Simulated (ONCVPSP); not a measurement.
Ho: pseudopotential generation

System: holmium (Ho, Z = 67), core [Kr] 4d10 5s2, reference valence 4f11 5p6 6s2, valence charge 19.
Method: ONCV potential, LDA (Perdew-Wang 92), scalar-relativistic, made with ONCVPSP 4.0.1.

## Results in brief

- outcome: generated, with a ghost state
- cutoffs needed: 168 Ha and 191 Ha (the cutoffs at which the residual kinetic energy of the hardest occupied pseudo-wave falls to 1 and 0.1 mHa per electron)
- ghost test: GHOST(-) flagged for s at -466.3 eV, s at -25.7 eV, p at -42.4 eV; GHOST(+) flagged for d at 56.4 eV (flags above 300 eV left out)
- configuration tests: 2 of 4 tests not solved
- largest excitation error among the tests solved: +13 meV (all-electron minus pseudo) for 4f11 5p6 6s1
- range over which the phases arctan(r R′/R) at the test radius agree within 0.05 rad (a looser test near the poles than one of phase shifts): s: between about -0.8 and 4.5 Ha; d: up to about 0.8 Ha; f: over the whole range computed; p: not judged, the stored energies step over a narrow level
- hardware: 1 CPU thread, shared host
- wall time: 6.2 s

## Remarks

The potential has a bound ghost state, so it can't be used as it stands. Warnings of the program, in the generation or the tests: wellstate: localized bound state found for n= 5 l= 2; psatom: WARNING lschvkbb convergence error n,l,iter= 4 3 3.

## Input file
```
# ATOM AND REFERENCE CONFIGURATION
# atsym  z   nc   nv     iexc    psfile
  Ho 67.00   10    3  -001012      upf
#
#   n    l    f
    1    0    2.00
    2    0    2.00
    2    1    6.00
    3    0    2.00
    3    1    6.00
    3    2   10.00
    4    0    2.00
    4    1    6.00
    4    2   10.00
    5    0    2.00
    4    3   11.00
    5    1    6.00
    6    0    2.00
#
# PSEUDOPOTENTIAL AND OPTIMIZATION
# lmax
    3
#
#   l,   rc,      ep,       ncon, nbas, qcut
    0    2.70    0.00    4    7    2.10
    1    2.45    0.00    3    6    6.80
    2    2.90    0.11    4    7    2.80
    3    0.90    0.00    4    8   20.80
#
# LOCAL POTENTIAL
# lloc, lpopt,  rc(5),   dvloc0
    4    5    0.80    0.00
#
# VANDERBILT-KLEINMAN-BYLANDER PROJECTORs
# l, nproj, debl
    0    2    3.60
    1    2    2.10
    2    1    0.60
    3    3    1.70
#
# MODEL CORE CHARGE
# icmod, fcfact, rcfact
    0    0.00    0.00
#
# LOG DERIVATIVE ANALYSIS
# epsh1, epsh2, depsh
   -2.00    5.00    0.02
#
# OUTPUT GRID
# rlmax, drl
    6.00    0.01
#
# TEST CONFIGURATIONS
# ncnf
    4
# nvcnf
#   n    l    f
    3
    4    3   11.00
    5    1    6.00
    6    0    1.00
#
    3
    4    3   11.00
    5    1    6.00
    6    0    0.00
#
    3
    4    3   10.00
    5    1    6.00
    6    0    0.00
#
    4
    4    3   10.00
    5    1    6.00
    6    0    1.00
    5    2    1.00
#
```

Run as:
```bash
oncvpsp.x < Ho.dat > Ho.out
```

## The program's output (extracts)
```
ONCVPSP  (Optimized Norm-Conservinng Vanderbilt PSeudopotential)
scalar-relativistic version 4.0.1

#   n    l    f        energy (Ha)
    1    0    2.00    -2.0377653E+03
    2    0    2.00    -3.4088858E+02
    2    1    6.00    -3.0211479E+02
    3    0    2.00    -7.6115265E+01
    3    1    6.00    -6.4267982E+01
    3    2   10.00    -4.9208412E+01
    4    0    2.00    -1.5012946E+01
    4    1    6.00    -1.1112164E+01
    4    2   10.00    -5.8434732E+00
    5    0    2.00    -1.8570614E+00
    4    3   11.00    -1.2351623E-01
    5    1    6.00    -9.5563991E-01
    6    0    2.00    -1.4481748E-01

Reference configufation results
  iterations    36
  all-electron total energy (Ha)   -1.26082707D+04

Begin loop to  construct optimized pseudo wave functions
and semi-local pseudopoentials for all angular momenta

   Wellstate for l =  0  n =  9
     eigenvalue =   3.4552
     asymptotic potential =   3.9552
     half-point radius =  4.7215

Calculating optimized projector #   1

 for l=   0

    Fraction of norm inside rc  0.168800
    Optimizing pswf for qcut=   2.10 a_B^-1,  ecut=   2.21 Ha
    Residual kinetic energy error=  7.33D-04 Ha

    Energy error per electron        Cutoff
         Ha          eV             Ha
         0.01000     0.27211        1.06
         0.00100     0.02721        1.98
         0.00010     0.00272       14.46
         0.00001     0.00027       18.09

Calculating optimized projector #   2

 for l=   0

    Fraction of norm inside rc  0.138825
    Optimizing pswf for qcut=   2.10 a_B^-1,  ecut=   2.21 Ha
    Residual kinetic energy error=  4.33D-01 Ha

    Energy error per electron        Cutoff
         Ha          eV             Ha
         0.01000     0.27211        8.96
         0.00100     0.02721       15.11
         0.00010     0.00272       24.41
         0.00001     0.00027       34.75

   Wellstate for l =  1  n =  7
     eigenvalue =   1.1444
     asymptotic potential =   1.6444
     half-point radius =  4.5982

Calculating optimized projector #   1

 for l=   1

    Fraction of norm inside rc  0.937827
    Optimizing pswf for qcut=   6.79 a_B^-1,  ecut=  23.07 Ha
    Residual kinetic energy error=  9.98D-09 Ha

    Energy error per electron        Cutoff
         Ha          eV             Ha
         0.01000     0.27211        6.15
         0.00100     0.02721        8.03
         0.00010     0.00272        9.53
         0.00001     0.00027       11.58

Calculating optimized projector #   2

 for l=   1

    Fraction of norm inside rc  0.190970
    Optimizing pswf for qcut=   6.79 a_B^-1,  ecut=  23.07 Ha
    Residual kinetic energy error=  9.27D-09 Ha

    Energy error per electron        Cutoff
         Ha          eV             Ha
         0.01000     0.27211        5.73
         0.00100     0.02721        7.66
         0.00010     0.00272       13.31
         0.00001     0.00027       16.84

WARNING wellstate: localized bound state found for n= 5 l= 2
WARNING this state with energy -0.04434273
WARNING will be used for the first projector

Calculating optimized projector #   1

 for l=   2

    Fraction of norm inside rc  0.468448
    Optimizing pswf for qcut=   2.79 a_B^-1,  ecut=   3.90 Ha
    Residual kinetic energy error=  1.74D-02 Ha

    Energy error per electron        Cutoff
         Ha          eV             Ha
         0.01000     0.27211        4.41
         0.00100     0.02721       16.49
         0.00010     0.00272       20.46
         0.00001     0.00027       26.46

   Wellstate for l =  3  n =  5
     eigenvalue =   1.5765
     asymptotic potential =   2.0765
     half-point radius =  2.7034

   Wellstate for l =  3  n =  6
     eigenvalue =   3.2765
     asymptotic potential =   3.7765
     half-point radius =  2.8462

Calculating optimized projector #   1

 for l=   3

    Fraction of norm inside rc  0.658507
    Optimizing pswf for qcut=  20.79 a_B^-1,  ecut= 216.11 Ha
    Residual kinetic energy error=  6.02D-05 Ha

    Energy error per electron        Cutoff
         Ha          eV             Ha
         0.01000     0.27211      145.36
         0.00100     0.02721      168.22
         0.00010     0.00272      190.72

Calculating optimized projector #   2

 for l=   3

    Fraction of norm inside rc  0.076971
    Optimizing pswf for qcut=  20.79 a_B^-1,  ecut= 216.11 Ha
    Residual kinetic energy error=  1.93D-07 Ha

    Energy error per electron        Cutoff
         Ha          eV             Ha
         0.01000     0.27211      130.47
         0.00100     0.02721      157.24
         0.00010     0.00272      178.38
         0.00001     0.00027      194.76

Calculating optimized projector #   3

 for l=   3

    Fraction of norm inside rc  0.046840
    Optimizing pswf for qcut=  20.79 a_B^-1,  ecut= 216.11 Ha
    Residual kinetic energy error=  5.18D-07 Ha

    Energy error per electron        Cutoff
         Ha          eV             Ha
         0.01000     0.27211      132.44
         0.00100     0.02721      160.44
         0.00010     0.00272      181.83
         0.00001     0.00027      199.38

Construct Vanderbilt / Kleinmman-Bylander projectors

B matrix Hermiticity error, ll=   0
   1   2    1.2145E-04

  Orthonormal projector coefficients  1.5823E+01  1.2343E+00

B matrix Hermiticity error, ll=   1
   1   2   -2.0829E-04

  Orthonormal projector coefficients  1.4008E+01  7.5825E-01

B matrix Hermiticity error, ll=   3
   1   2    4.5761E-04
   1   3   -7.6407E-04
   2   3    1.5413E-04

  Orthonormal projector coefficients -4.0813E+01 -1.7601E+01 -3.1389E+00

Pseudoatom total energy -136.957573

Diagnostic tests using Vanderbilt-Kleinman-Bylander pseudopotentials
  1 or more projectors used as specified by nproj input data

   l    rcore       rmatch      e in        delta e   norm test  slope test

   0   2.7075341   2.7897407  -0.1448175   0.0000001   1.0000244   1.0000213
   0   2.7075341   2.7897407   3.4551825   0.0000623   1.0001934   1.0001934

   1   2.4604030   2.5351062  -0.9556399   0.0000017   1.0001856   1.0001869
   1   2.4604030   2.5351062   1.1443601   0.0000187   1.0001032   1.0001032

   2   2.9090401   2.9973649  -0.0443427   0.0000002   1.0000009   0.9999992

   3   0.9006281   0.9279731  -0.1235162  -0.0000127   1.0003672   1.0001897
   3   0.9006281   0.9279731   1.5764838  -0.0001035   1.0006663   1.0006663
   3   0.9006281   0.9279731   3.2764838  -0.0000139   1.0007857   1.0007857

 Testing for bound ghosts
   n   l    E NL Schr. Eq   E Basis Diag.   E Cutoff

       0                      -17.135544     25.29  WARNING - GHOST(-)
       0                       -0.945097     25.29  WARNING - GHOST(-)
   1   0       -0.144817       -0.138161     25.29

       1                       -1.559284     25.83  WARNING - GHOST(-)
   2   1       -0.955638       -0.955356     25.83

   3   2       -0.044343       -0.040244     21.67

   4   3       -0.123529       -0.103509    608.14

 Testing for highly-localized positive-energy ghosts
       l    <radius>/rc     E Basis Diag.   E Cutoff

       2        0.256031        2.071594     21.67  WARNING - GHOST(+)

       2        0.398944       12.153606     21.67  WARNING - GHOST(+)

Test configuration 0

   n   l     f        eae           eps        diff
   1   0  2.0000-2037.76526043
   2   0  2.0000 -340.88858056
   2   1  6.0000 -302.11479225
   3   0  2.0000  -76.11526469
   3   1  6.0000  -64.26798218
   3   2 10.0000  -49.20841192
   4   0  2.0000  -15.01294586
   4   1  6.0000  -11.11216368
   4   2 10.0000   -5.84347317
   5   0  2.0000   -1.85706143
   4   3 11.0000   -0.12351623   -0.12352893   -1.27D-05
   5   1  6.0000   -0.95563991   -0.95563824    1.67D-06
   6   0  2.0000   -0.14481748   -0.14481738    1.08D-07

    Total energies and differences
      AE_ref= -1.26082707D+04  AE_tst= -1.26082707D+04  dif=  0.00D+00
      PS_ref= -1.36957573D+02  PS_tst= -1.36957573D+02  dif= -7.39D-13
      PSP excitation error=  7.39D-13

Test configuration 1

   n   l     f        eae           eps        diff
   1   0  2.0000-2038.00829892
   2   0  2.0000 -341.13057042
   2   1  6.0000 -302.35691782
   3   0  2.0000  -76.35589093
   3   1  6.0000  -64.50863609
   3   2 10.0000  -49.44919471
   4   0  2.0000  -15.25415968
   4   1  6.0000  -11.35358723
   4   2 10.0000   -6.08519938
   5   0  2.0000   -2.10185733
   4   3 11.0000   -0.36571770   -0.36273672    2.98D-03
   5   1  6.0000   -1.19960547   -1.19840085    1.20D-03
   6   0  1.0000   -0.33890062   -0.33901511   -1.14D-04

    Total energies and differences
      AE_ref= -1.26082707D+04  AE_tst= -1.26080304D+04  dif=  2.40D-01
      PS_ref= -1.36957573D+02  PS_tst= -1.36717705D+02  dif=  2.40D-01
      PSP excitation error=  4.95D-04

Test configuration 2

   n   l     f        eae           eps        diff
   1   0  2.0000-2038.29116349
   2   0  2.0000 -341.41148202
   2   1  6.0000 -302.63803572
   3   0  2.0000  -76.63455225
   3   1  6.0000  -64.78733879
   3   2 10.0000  -49.72810476
   4   0  2.0000  -15.53372133
   4   1  6.0000  -11.63347118
   4   2 10.0000   -6.36553896
   5   0  2.0000   -2.38627640
   4   3 11.0000   -0.64649178   -0.63796235    8.53D-03
   5   1  6.0000   -1.48183516   -1.47844449    3.39D-03

    Total energies and differences
      AE_ref= -1.26082707D+04  AE_tst= -1.26075887D+04  dif=  6.82D-01
      PS_ref= -1.36957573D+02  PS_tst= -1.36275712D+02  dif=  6.82D-01
      PSP excitation error=  1.86D-04

Test configuration 3

psatom: WARNING lschvkbb convergence error n,l,iter=   4   3   3
ea(ii),et,emin,emax -1.235289E-01 -1.358818E-01 -1.358818E-01 -1.358818E-01
run_config: WARNING for fully non-local PS atom, stg. 1
 WARNING no output for configuration 4

Test configuration 4

psatom: WARNING lschvkbb convergence error n,l,iter=   4   3   3
ea(ii),et,emin,emax -1.235289E-01 -1.358818E-01 -1.358818E-01 -1.358818E-01
run_config: WARNING for fully non-local PS atom, stg. 1
 WARNING no output for configuration 5
```

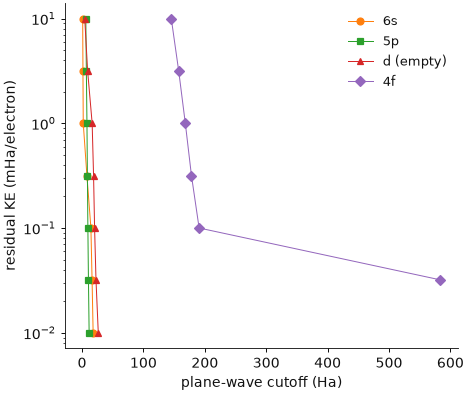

**Figure 1.** Residual kinetic energy of the pseudo-waves (the first of each channel, and further valence shells) beyond the plane-wave cutoff, as the generator prints it.

- Cutoffs for the occupied states: 168 Ha for 1 mHa and 191 Ha for 0.1 mHa per electron. The first is set by 4f.
- Hardest wave at 1 mHa per electron: 4f, with rc = 0.90 bohr and qcut = 20.8 1/bohr. The optimisation minimises, but can't always remove, the kinetic energy above qcut²/2 = 216.3 Ha, and a larger rc would as a rule soften the wave at some cost in transferability.
- Cutoffs for 1 mHa per electron: 4f: 168 Ha; d (empty): 16 Ha; 5p: 8.0 Ha; 6s: 2.0 Ha. The potential isn't sound: its ghost test gives GHOST(-) flagged for s at -466.3 eV, s at -25.7 eV, p at -42.4 eV; GHOST(+) flagged for d at 56.4 eV (flags above 300 eV left out).

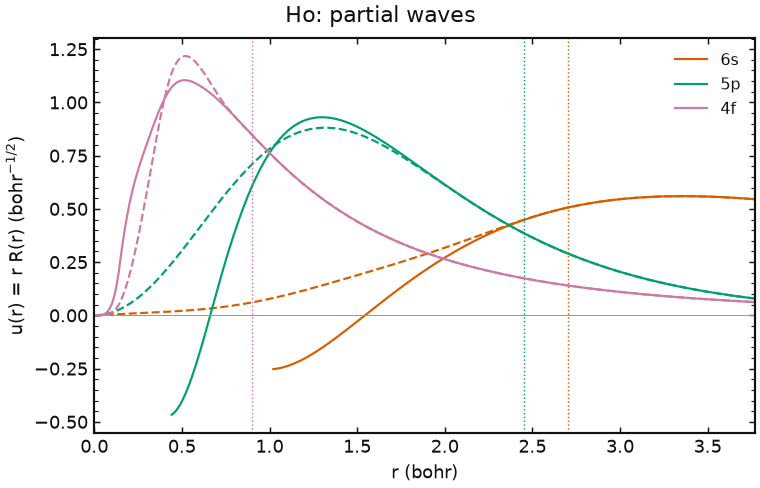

**Figure 2.** All-electron valence functions (solid) with their pseudo partners (dashed). Dotted lines mark the matching radii. The innermost oscillations of some all-electron curves aren't drawn. Pseudo-waves: 6s has no node; 5p has no node; 4f has no node.
